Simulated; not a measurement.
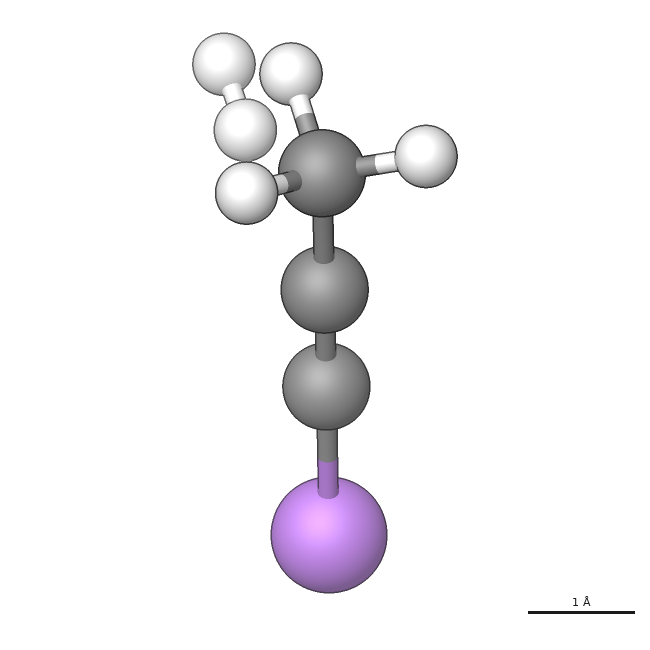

A ball-and-stick model of a molecule. Colours: lithium purple, carbon grey, hydrogen white.

Computed geometry: PBE0-D4/def2-TZVP optimisation. No frequency run is at hand to confirm it as a minimum.

Question: Which formula does it have?

Answer: C₃H₅Li, 9 atoms: 3 carbon, 5 hydrogen and 1 lithium. Judged by distances it falls into 2 fragments: C3H3Li, H2.

Question: Count the bonded pairs by element.

Answer: 3 C–H, 2 C–C, 1 C–Li, 1 H–H. Sticks follow a distance rule.

Question: Which point group does it belong to?

Answer: Cs.

Question: How many sets of symmetry-equivalent atoms are there?

Answer: 8: 1 Li, 1 C, 1 C, 1 C, 1 H, 2 H, 1 H, 1 H.

Cost: the PBE0-D4/def2-TZVP run behind this (9 atoms in its input) took 39 s on 2 threads of Arm Neoverse V1. The host was shared with other jobs. The program was a development build.
